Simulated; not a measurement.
# The band structure of BP

Two layers of BP, a = 3.203 Å in the plane. The bands below were computed with PBE (a plane-wave cutoff of 420 eV and 9 × 9 × 1 k-points). Dots are the computed points. Zero is the top of the valence band.

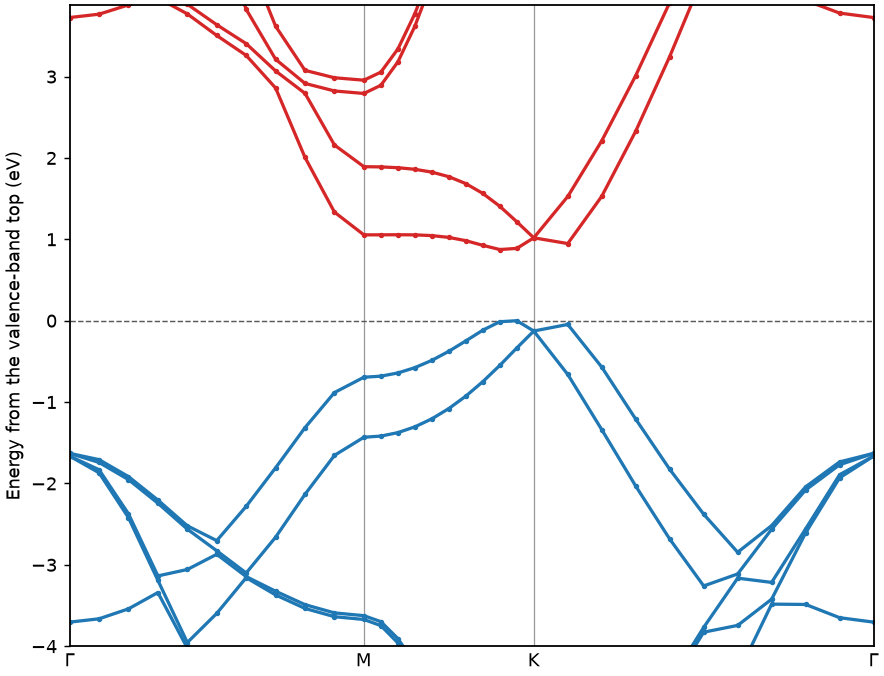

On the lines shown, the highest filled state is between K and M (about 10 % of the way from K), the lowest empty one between K and M (about 20 % of the way from K). The gap between them is 0.87 eV and indirect; the smallest vertical gap is 0.89 eV, between K and M (about 20 % of the way from K). PBE as a rule gives too small a gap, so the measured one is probably larger.

| point | highest filled (eV) | lowest empty (eV) | difference (eV) |
| --- | --- | --- | --- |
| Γ | −1.63 | 3.73 | 5.36 |
| M | −0.69 | 1.05 | 1.75 |
| K | −0.13 | 1.02 | 1.15 |

Measured cost: 1.4 s on 8 threads of Arm Neoverse V1, shared host (SCF and bands, PBE, BP, 4 atoms, k-mesh 9×9×1, cutoff 420 eV).
